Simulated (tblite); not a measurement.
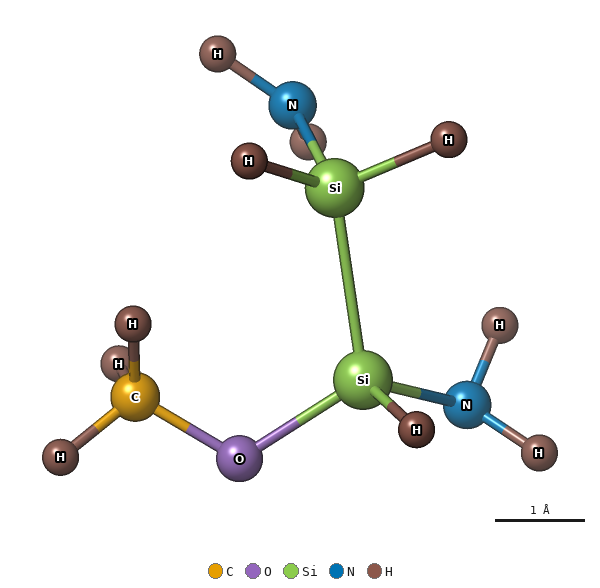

Fig. 1: The input geometry (ball-and-stick view, seen at a tilt). Bond lengths as drawn: C–H 1.10 to 1.12 Å, C–O 1.37 Å, H–N 1.03 to 1.05 Å, H–Si 1.48 Å, N–Si 1.75 to 1.78 Å, O–Si 1.68 Å and Si–Si 2.21 Å.

## Geometry relaxation of CH10N2OSi2 (part 1 of 2)

- system: CH10N2OSi2
- method: GFN2-xTB geometry optimisation, gas phase (tblite 0.8.0)

It belongs to a series of runs on one base structure; here: constitutional isomer.

Input file:
```
{"job": {"kind": "relax", "xc": "GFN2-xTB", "basis": "xTB"}, "charge": 0, "multiplicity": 1}
C      1.847800     1.133300    -0.180300
O      1.918400    -0.219600     0.001900
Si     0.490900    -1.084100    -0.200700
N      0.178900    -2.027300     1.276800
Si    -1.273700     0.131700    -0.750400
N     -1.893700     1.199000     0.485000
H      2.845500     1.514600    -0.501300
H      1.141200     1.410900    -0.978400
H      1.591200     1.632800     0.790000
H      0.720400    -2.067500    -1.283100
H     -0.791700    -1.875600     1.641000
H      0.283900    -3.050000     1.048900
H     -1.081900     0.936200    -1.975900
H     -2.348800    -0.824500    -1.098500
H     -1.622100     1.007900     1.459600
H     -2.013700     2.191200     0.254000
```

The first line tells a small driver script what to run in tblite; the rest is the geometry in Å.

Run on 1 CPU thread, shared host.

Launch command:
```bash
OMP_NUM_THREADS=1 python <driver script> task.json out
```

What the program printed:
```
step      E/eV     max force
  0    -561.84650    2.222
  1    -562.06149    0.617
  2    -562.10317    0.365
  3    -562.12442    0.512
  4    -562.15288    0.583
  5    -562.17785    0.356
  6    -562.19870    0.373
  7    -562.22329    0.466
  8    -562.24887    0.545
  9    -562.26807    0.384
 10    -562.28040    0.223
 11    -562.28715    0.189
 12    -562.29236    0.280
 13    -562.29735    0.236
 14    -562.30083    0.132
 15    -562.30322    0.142
 16    -562.30557    0.148
 17    -562.30837    0.173
 18    -562.31214    0.181
 19    -562.31665    0.138
 20    -562.32079    0.162
 21    -562.32405    0.178
 22    -562.32776    0.168
 23    -562.33283    0.237
 24    -562.34032    0.295
 25    -562.34841    0.235
 26    -562.35402    0.386
 27    -562.36040    0.218
 28    -562.36329    0.146
 29    -562.36805    0.094
 30    -562.37164    0.086
 31    -562.37263    0.079
 32    -562.37371    0.072
 33    -562.37496    0.065
 34    -562.37627    0.077
 35    -562.37720    0.073
 36    -562.37796    0.081
 37    -562.37892    0.094
 38    -562.38038    0.136
 39    -562.38216    0.131
 40    -562.38373    0.098
 41    -562.38498    0.103
 42    -562.38664    0.137
 43    -562.38894    0.185
 44    -562.39247    0.201
 45    -562.39554    0.155
 46    -562.39867    0.172
 47    -562.40138    0.182
 48    -562.40534    0.189
 49    -562.41031    0.221
 50    -562.41411    0.238
 51    -562.41808    0.197
 52    -562.42305    0.241
 53    -562.42860    0.266
 54    -562.43388    0.207
 55    -562.43881    0.347
 56    -562.44284    0.182
 57    -562.44655    0.172
 58    -562.45112    0.178
 59    -562.45571    0.150
 60    -562.45983    0.219
 61    -562.45803    0.464
 62    -562.46479    0.132
 63    -562.46666    0.127
 64    -562.47378    0.156
 65    -562.47613    0.152
 66    -562.47938    0.156
 67    -562.48117    0.137
 68    -562.48317    0.079
 69    -562.48452    0.084
 70    -562.48565    0.082
 71    -562.48681    0.166
 72    -562.48834    0.108
 73    -562.49044    0.111
 74    -562.49245    0.079
 75    -562.49353    0.076
 76    -562.49478    0.086
 77    -562.49615    0.101
 78    -562.49732    0.117
 79    -562.49822    0.087
 80    -562.49909    0.089
 81    -562.50008    0.082
 82    -562.50113    0.076
 83    -562.50217    0.105
 84    -562.50316    0.082
 85    -562.50453    0.122
 86    -562.50599    0.101
 87    -562.50735    0.146
 88    -562.50842    0.107
 89    -562.50979    0.102
 90    -562.51069    0.103
 91    -562.51148    0.116
 92    -562.51256    0.091
 93    -562.51378    0.118
 94    -562.51540    0.109
 95    -562.51663    0.102
 96    -562.51737    0.064
 97    -562.51789    0.065
 98    -562.51850    0.067
 99    -562.51908    0.060
100    -562.51957    0.086
101    -562.52009    0.065
102    -562.52088    0.063
103    -562.52179    0.082
104    -562.52291    0.110
105    -562.52393    0.099
106    -562.52466    0.082
107    -562.52512    0.079
108    -562.52558    0.067
109    -562.52626    0.084
110    -562.52720    0.086
111    -562.52816    0.077
112    -562.52895    0.058
113    -562.52947    0.052
114    -562.52990    0.046
115    -562.53021    0.044
116    -562.53045    0.030
117    -562.53056    0.025
118    -562.53067    0.029
119    -562.53083    0.033
120    -562.53105    0.037
121    -562.53130    0.040
122    -562.53153    0.039
123    -562.53174    0.041
124    -562.53197    0.032
125    -562.53221    0.035
126    -562.53239    0.031
127    -562.53251    0.024
128    -562.53260    0.028
129    -562.53270    0.038
130    -562.53286    0.046
131    -562.53313    0.054
132    -562.53346    0.049
133    -562.53377    0.046
134    -562.53400    0.033
135    -562.53415    0.032
136    -562.53427    0.030
137    -562.53441    0.035
138    -562.53458    0.041
139    -562.53479    0.038
140    -562.53500    0.036
141    -562.53515    0.020
142    -562.53522    0.016
143    -562.53525    0.011
144    -562.53526    0.006
```

Trajectory as extended XYZ (Å, eV, eV/Å), 30 of the 145 frames kept, from step=0 to step=144:
```
16
Properties=species:S:1:pos:R:3:forces:R:3 step=0 energy=-561.84650
C     1.8478    1.1333   -0.1803    0.8210   1.4220   0.1660
O     1.9184   -0.2196    0.0019   -1.2800  -1.3210  -0.1670
Si    0.4909   -1.0841   -0.2007    1.6290  -1.1680   0.9600
N     0.1789   -2.0273    1.2768   -0.8510  -0.7840  -0.8390
Si   -1.2737    0.1317   -0.7504   -1.3880   0.9680  -0.2450
N    -1.8937    1.1990    0.4850    0.3690   0.0020  -0.0250
H     2.8455    1.5146   -0.5013   -0.4270  -0.2520   0.2570
H     1.1412    1.4109   -0.9784    0.0790   0.1460   0.3790
H     1.5912    1.6328    0.7900    0.0360  -0.1350  -0.7750
H     0.7204   -2.0675   -1.2831    0.2610   0.1570   0.1250
H    -0.7917   -1.8756    1.6410    1.2940  -0.3930  -0.3480
H     0.2839   -3.0500    1.0489   -0.2210   1.4770   0.6730
H    -1.0819    0.9362   -1.9759   -0.0750   0.0260   0.1310
H    -2.3488   -0.8245   -1.0985   -0.0930   0.1300   0.0290
H    -1.6221    1.0079    1.4596   -0.2760   0.5520  -0.8580
H    -2.0137    2.1912    0.2540    0.1220  -0.8270   0.5370
16
Properties=species:S:1:pos:R:3:forces:R:3 step=5 energy=-562.17785
C     1.8744    1.1460   -0.1798   -0.0180   0.1550   0.0400
O     1.8503   -0.2334   -0.0088    0.0560  -0.0980   0.0420
Si    0.4989   -1.1267   -0.2030   -0.0800   0.1100  -0.2880
N     0.1609   -2.0405    1.2169   -0.0020  -0.2230   0.2240
Si   -1.3093    0.1259   -0.7754   -0.1230   0.0720  -0.1150
N    -1.8749    1.1868    0.4604   -0.0090   0.1440   0.1010
H     2.8654    1.4863   -0.4806    0.0820  -0.1880   0.0230
H     1.1532    1.4471   -0.9355   -0.0230   0.1660  -0.2370
H     1.5934    1.6452    0.7453    0.0790   0.1030   0.2360
H     0.7812   -2.0675   -1.2771    0.2760  -0.1690  -0.1480
H    -0.7359   -1.9030    1.6467   -0.1380   0.1380   0.1680
H     0.2819   -3.0315    1.1215    0.2170  -0.1990   0.0890
H    -1.0991    0.9582   -1.9698   -0.0750   0.0490   0.0050
H    -2.3941   -0.8079   -1.1019   -0.2280   0.0350  -0.0570
H    -1.6355    1.0574    1.4258    0.0820  -0.1860   0.1190
H    -2.0182    2.1666    0.3038   -0.0960   0.0910  -0.2020
16
Properties=species:S:1:pos:R:3:forces:R:3 step=10 energy=-562.28040
C     1.8770    1.1634   -0.1710   -0.0280  -0.0920   0.0250
O     1.7821   -0.2223   -0.0142   -0.2070   0.0820  -0.0070
Si    0.4625   -1.1683   -0.2623   -0.0290  -0.0200   0.0900
N     0.1469   -2.0820    1.1883   -0.0170   0.0880  -0.1540
Si   -1.3746    0.1226   -0.8092    0.0850  -0.0920   0.1040
N    -1.8521    1.2037    0.4554    0.0700  -0.0300  -0.0380
H     2.9065    1.4029   -0.4515   -0.0940   0.0160   0.0030
H     1.1871    1.5276   -0.9431    0.1680  -0.0400   0.0330
H     1.6286    1.6806    0.7634    0.0860  -0.0920  -0.0090
H     0.9281   -2.1088   -1.3009   -0.0410   0.0800   0.1590
H    -0.7067   -1.8988    1.6948    0.0900  -0.0360  -0.0390
H     0.3437   -3.0703    1.2200    0.0550   0.1510  -0.0470
H    -1.1461    1.0028   -1.9711   -0.0960  -0.0500   0.0160
H    -2.5130   -0.7683   -1.1247   -0.0260   0.1430  -0.0300
H    -1.6221    1.0500    1.4224    0.0220  -0.0510  -0.0610
H    -2.0557    2.1743    0.2922   -0.0370  -0.0570  -0.0450
16
Properties=species:S:1:pos:R:3:forces:R:3 step=15 energy=-562.30322
C     1.8781    1.1598   -0.1626    0.0410   0.0440  -0.0010
O     1.7279   -0.2123   -0.0097    0.0950  -0.0150   0.0380
Si    0.4376   -1.1747   -0.2793    0.0180   0.0080   0.0650
N     0.1358   -2.0858    1.1594   -0.0220   0.0280   0.0210
Si   -1.3869    0.1072   -0.8128   -0.1180   0.0520  -0.0600
N    -1.8243    1.2028    0.4454    0.0760  -0.0080   0.0090
H     2.9112    1.3732   -0.4412    0.0740  -0.0380   0.0090
H     1.2243    1.5527   -0.9459   -0.0480   0.0130   0.0250
H     1.6563    1.6758    0.7760   -0.0180   0.0090   0.0080
H     0.9677   -2.1096   -1.2750   -0.0590  -0.0380  -0.0140
H    -0.6851   -1.9009    1.7093   -0.0280  -0.0150   0.0250
H     0.3876   -3.0549    1.2397    0.0690   0.0330  -0.0600
H    -1.1852    1.0002   -1.9651   -0.0060  -0.0200  -0.0680
H    -2.5619   -0.7216   -1.1402   -0.0490  -0.0050  -0.0240
H    -1.6118    1.0371    1.4123    0.0050   0.0150   0.0120
H    -2.0789    2.1601    0.2783   -0.0310  -0.0650   0.0150
16
Properties=species:S:1:pos:R:3:forces:R:3 step=20 energy=-562.32079
C     1.8998    1.1627   -0.1524   -0.0080  -0.0510   0.0380
O     1.7227   -0.2076    0.0115   -0.0540  -0.0020  -0.0710
Si    0.4205   -1.1517   -0.2740   -0.0130   0.0040  -0.0820
N     0.1205   -2.0705    1.1517    0.0340  -0.0090   0.0340
Si   -1.4249    0.0988   -0.8410    0.0900  -0.0270   0.0210
N    -1.7529    1.2009    0.4383    0.0890   0.1310  -0.0360
H     2.9435    1.3390   -0.4281   -0.0720   0.0550   0.0190
H     1.2418    1.5697   -0.9285    0.0760  -0.0460   0.0310
H     1.6768    1.6738    0.7887    0.0730   0.0700  -0.0080
H     0.9490   -2.1188   -1.2460   -0.0600   0.0520  -0.0300
H    -0.6845   -1.9191    1.7330    0.0120  -0.0870  -0.0060
H     0.4604   -3.0126    1.2174   -0.0560   0.0090   0.0970
H    -1.2258    0.9827   -2.0019    0.0030   0.0060  -0.0320
H    -2.6325   -0.6835   -1.1692   -0.0050  -0.0550   0.0070
H    -1.5971    1.0272    1.4142    0.0000  -0.0580  -0.0320
H    -2.1251    2.1178    0.2747   -0.1090   0.0090   0.0490
16
Properties=species:S:1:pos:R:3:forces:R:3 step=25 energy=-562.34841
C     1.9172    1.1560   -0.1283    0.0130   0.1110  -0.0850
O     1.6999   -0.2081    0.0039    0.0380  -0.0110   0.0990
Si    0.3942   -1.1417   -0.2827   -0.0390  -0.0270   0.1970
N     0.1190   -2.0600    1.1540   -0.0200  -0.0130   0.0240
Si   -1.4466    0.0996   -0.8604   -0.0960   0.1300  -0.0220
N    -1.6362    1.2583    0.4114   -0.0340   0.1030  -0.0130
H     2.9558    1.3267   -0.4084    0.1610  -0.0690  -0.0280
H     1.2818    1.5744   -0.9067   -0.1360   0.1250  -0.0880
H     1.7259    1.6996    0.8022   -0.0760  -0.1630   0.0550
H     0.9098   -2.1101   -1.2489    0.0010  -0.0180  -0.1250
H    -0.6821   -1.9704    1.7513   -0.0830   0.0950  -0.0520
H     0.5091   -2.9779    1.2466    0.0970  -0.0930   0.0010
H    -1.2610    0.9658   -2.0447   -0.0080  -0.0530   0.0780
H    -2.6839   -0.6700   -1.1841    0.1900   0.0720   0.1180
H    -1.5887    0.9929    1.3844   -0.0270  -0.0090  -0.1770
H    -2.2219    2.0738    0.2990    0.0180  -0.1800   0.0180
16
Properties=species:S:1:pos:R:3:forces:R:3 step=30 energy=-562.37164
C     1.9179    1.1603   -0.1409   -0.0220  -0.0190   0.0340
O     1.7111   -0.2076    0.0086    0.0540  -0.0450  -0.0170
Si    0.4012   -1.1405   -0.2576   -0.0030   0.0140  -0.0850
N     0.1275   -2.0612    1.1767    0.0300  -0.0170   0.0140
Si   -1.4251    0.1154   -0.8523    0.0510   0.0590  -0.0270
N    -1.6137    1.2911    0.4026   -0.0040  -0.0340   0.0010
H     2.9625    1.3331   -0.4154   -0.0520  -0.0480  -0.0270
H     1.2636    1.5785   -0.9105    0.0330   0.0220   0.0010
H     1.7152    1.6738    0.8027   -0.0060   0.0230   0.0160
H     0.8714   -2.0924   -1.2762   -0.0080   0.0410   0.0210
H    -0.7050   -1.9699    1.7305   -0.0330  -0.0120  -0.0220
H     0.5033   -2.9895    1.2524    0.0070   0.0090   0.0350
H    -1.2502    0.9592   -2.0470    0.0000  -0.0070   0.0170
H    -2.6358   -0.6820   -1.1536    0.0070   0.0180   0.0640
H    -1.5972    0.9785    1.3599    0.0000   0.0310   0.0150
H    -2.2545    2.0623    0.3086   -0.0550  -0.0350  -0.0410
16
Properties=species:S:1:pos:R:3:forces:R:3 step=35 energy=-562.37720
C     1.9152    1.1540   -0.1377    0.0280   0.0010  -0.0110
O     1.7234   -0.2171    0.0033   -0.0300   0.0170  -0.0150
Si    0.4055   -1.1390   -0.2567   -0.0130  -0.0140   0.0270
N     0.1341   -2.0578    1.1837   -0.0080   0.0180  -0.0060
Si   -1.4068    0.1289   -0.8536   -0.0280  -0.0240   0.0320
N    -1.6076    1.3027    0.4009   -0.0520   0.0170   0.0030
H     2.9551    1.3195   -0.4234    0.0510   0.0470   0.0220
H     1.2668    1.5852   -0.9059   -0.0280  -0.0650   0.0070
H     1.7114    1.6681    0.8059    0.0350  -0.0240   0.0100
H     0.8580   -2.0787   -1.2862    0.0300  -0.0430  -0.0390
H    -0.7179   -1.9776    1.7107   -0.0160  -0.0160  -0.0330
H     0.5077   -2.9874    1.2673    0.0170   0.0420  -0.0010
H    -1.2469    0.9621   -2.0542    0.0060   0.0130  -0.0040
H    -2.6197   -0.6778   -1.1216    0.0080   0.0190   0.0180
H    -1.5988    0.9834    1.3569    0.0110   0.0430   0.0000
H    -2.2872    2.0405    0.2992   -0.0120  -0.0320  -0.0080
16
Properties=species:S:1:pos:R:3:forces:R:3 step=40 energy=-562.38373
C     1.9291    1.1444   -0.1335   -0.0140  -0.0170  -0.0070
O     1.7279   -0.2263   -0.0083    0.0790  -0.0480   0.0310
Si    0.4060   -1.1421   -0.2649    0.0520   0.0000  -0.0430
N     0.1345   -2.0409    1.1877   -0.0300   0.0110   0.0020
Si   -1.3996    0.1378   -0.8498    0.0090   0.0010  -0.0030
N    -1.6187    1.3147    0.3980   -0.0140   0.0280  -0.0090
H     2.9700    1.3175   -0.4196   -0.0400  -0.0050  -0.0090
H     1.2660    1.5661   -0.8929    0.0300   0.0710  -0.0120
H     1.7324    1.6510    0.8163    0.0120  -0.0360  -0.0070
H     0.8596   -2.0820   -1.3026   -0.0140   0.0180   0.0370
H    -0.7455   -2.0013    1.6720   -0.0220  -0.0210  -0.0400
H     0.5400   -2.9551    1.2864    0.0340   0.0090   0.0200
H    -1.2489    0.9665   -2.0615   -0.0060  -0.0440   0.0740
H    -2.6213   -0.6568   -1.0786   -0.0530  -0.0580  -0.0520
H    -1.5900    1.0186    1.3609    0.0230   0.0140  -0.0220
H    -2.3491    1.9968    0.2791   -0.0470   0.0760   0.0400
16
Properties=species:S:1:pos:R:3:forces:R:3 step=45 energy=-562.39554
C     1.9489    1.1193   -0.1312    0.0400   0.0370   0.0310
O     1.7777   -0.2594   -0.0199   -0.0710   0.0730  -0.1170
Si    0.4277   -1.1392   -0.2765   -0.0810   0.0430   0.0820
N     0.1255   -2.0084    1.1912   -0.0660  -0.0580   0.0220
Si   -1.3954    0.1420   -0.8274   -0.1110  -0.0180   0.0490
N    -1.6575    1.3528    0.3838   -0.0470  -0.0060   0.0120
H     2.9799    1.3250   -0.4223    0.0540  -0.0620  -0.0690
H     1.2733    1.5566   -0.8732    0.0270  -0.0440   0.0390
H     1.7665    1.6050    0.8296   -0.0590  -0.0020   0.0620
H     0.8479   -2.0843   -1.3204    0.0150   0.0130  -0.0060
H    -0.8030   -2.0548    1.5822    0.0960  -0.0380  -0.1020
H     0.5956   -2.8897    1.3245   -0.0100   0.0770   0.0640
H    -1.2470    0.9529   -2.0436   -0.0060  -0.0040  -0.0500
H    -2.6277   -0.6603   -1.0400    0.1130  -0.0080  -0.0310
H    -1.5647    1.0874    1.3522    0.0030   0.0390  -0.0190
H    -2.4554    1.9640    0.2794    0.1030  -0.0410   0.0320
16
Properties=species:S:1:pos:R:3:forces:R:3 step=50 energy=-562.41411
C     1.9871    1.1020   -0.1168   -0.0900  -0.0550  -0.0710
O     1.7908   -0.2757   -0.0828    0.0120  -0.0830   0.0480
Si    0.4190   -1.1325   -0.2896    0.0040   0.0130   0.0640
N     0.1050   -1.9883    1.1833   -0.0610   0.2230  -0.0570
Si   -1.4185    0.1467   -0.8018    0.0670  -0.0220  -0.0140
N    -1.7095    1.3848    0.3698    0.0540  -0.0250   0.0260
H     3.0132    1.2969   -0.4402   -0.0390   0.0050   0.1340
H     1.3004    1.5518   -0.8329   -0.0530   0.1970  -0.0800
H     1.7985    1.5513    0.8637    0.1380  -0.0550  -0.0330
H     0.8592   -2.0719   -1.3302   -0.0410   0.0000  -0.0450
H    -0.8495   -2.1486    1.4494   -0.0790  -0.1100   0.0330
H     0.6680   -2.7832    1.4245    0.1070  -0.0590   0.0590
H    -1.2588    0.9328   -2.0300   -0.0210   0.0240  -0.1130
H    -2.6258   -0.6759   -1.0159   -0.0160  -0.0690  -0.0220
H    -1.5311    1.1943    1.3399    0.0630  -0.0570   0.1310
H    -2.5556    1.9245    0.2981   -0.0430   0.0730  -0.0590
16
Properties=species:S:1:pos:R:3:forces:R:3 step=55 energy=-562.43881
C     2.0008    1.0889   -0.1172    0.0280  -0.0300   0.0340
O     1.7859   -0.2873   -0.1277    0.0110   0.0700   0.0350
Si    0.3927   -1.1122   -0.2833    0.0190  -0.0470  -0.0540
N     0.0730   -1.9505    1.1965    0.0700  -0.1940   0.1900
Si   -1.4323    0.1612   -0.8015   -0.0800  -0.0290  -0.0440
N    -1.7160    1.4069    0.3722   -0.0230  -0.1520  -0.0700
H     3.0352    1.2668   -0.4213   -0.0380   0.0310  -0.0330
H     1.3200    1.5956   -0.8112    0.0840   0.0090   0.1040
H     1.8583    1.4972    0.8885   -0.0370  -0.0080  -0.0460
H     0.8143   -2.0437   -1.3342   -0.0320  -0.0870  -0.0990
H    -0.8703   -2.2684    1.3630    0.1320  -0.0290  -0.0090
H     0.7295   -2.6632    1.5024   -0.1970   0.2790  -0.0640
H    -1.2889    0.9000   -2.0685   -0.0350   0.0370   0.0520
H    -2.6172   -0.7117   -1.0269    0.0780   0.1040   0.0640
H    -1.4937    1.2400    1.3424    0.0090  -0.0480  -0.0740
H    -2.5988    1.8893    0.3155    0.0110   0.0940   0.0140
16
Properties=species:S:1:pos:R:3:forces:R:3 step=60 energy=-562.45983
C     2.0183    1.0792   -0.1052    0.0310   0.0340   0.0480
O     1.7586   -0.2857   -0.1550    0.0150   0.0060  -0.0050
Si    0.3702   -1.1230   -0.3014   -0.0330   0.0500  -0.0190
N     0.0453   -1.9260    1.2036    0.0820   0.1340  -0.0770
Si   -1.4643    0.1455   -0.8185    0.0060  -0.0180   0.0450
N    -1.7448    1.3716    0.3680   -0.1440   0.1150  -0.1180
H     3.0520    1.2420   -0.4135    0.0650  -0.0370  -0.0270
H     1.3651    1.6492   -0.7706   -0.0930  -0.0750  -0.0190
H     1.8973    1.4660    0.9081   -0.0400  -0.0140   0.0960
H     0.8069   -2.0609   -1.3482   -0.0470  -0.0320  -0.0100
H    -0.8474   -2.3746    1.3155   -0.0470  -0.0330  -0.0070
H     0.7649   -2.5252    1.5748    0.0630   0.0030   0.0700
H    -1.3360    0.8965   -2.0750    0.0050   0.0720  -0.0340
H    -2.6426   -0.7179   -1.0510   -0.0400   0.0050   0.0560
H    -1.4531    1.2576    1.3237    0.0060  -0.1100   0.0120
H    -2.5981    1.9145    0.3333    0.1720  -0.0980  -0.0100
16
Properties=species:S:1:pos:R:3:forces:R:3 step=65 energy=-562.47613
C     2.0312    1.0794   -0.0828   -0.0650  -0.0450  -0.0460
O     1.7426   -0.2803   -0.1557    0.0390  -0.0910   0.0040
Si    0.3535   -1.1118   -0.3151   -0.0180  -0.0570   0.0220
N     0.0410   -1.8901    1.2085    0.1110  -0.1000   0.0260
Si   -1.4807    0.1420   -0.8481   -0.0110   0.0890  -0.0930
N    -1.7255    1.3692    0.3423    0.0370   0.0140   0.0350
H     3.0678    1.2168   -0.4065   -0.0690   0.0260   0.0750
H     1.3744    1.6581   -0.7402   -0.0040  -0.0170   0.0400
H     1.9132    1.4489    0.9413    0.0450  -0.0340  -0.0540
H     0.7500   -2.0759   -1.3598    0.0240   0.0540   0.0360
H    -0.8074   -2.4276    1.3079    0.0330   0.0890  -0.0630
H     0.7991   -2.4252    1.6143   -0.0490   0.1390  -0.0250
H    -1.3745    0.9119   -2.1027    0.0010  -0.0260   0.0420
H    -2.6748   -0.7037   -1.0402   -0.0530  -0.0440   0.0020
H    -1.4390    1.1919    1.2921   -0.0490  -0.0090  -0.0110
H    -2.5785    1.9053    0.3333    0.0280   0.0120   0.0100
```

The GFN2-xTB geometry optimisation behind this (16 atoms in its input) took 0.74 s of wall time on one thread of Arm Neoverse V2, with a peak memory of 0.18 GiB. The machine was shared with other jobs, which can slow a run.
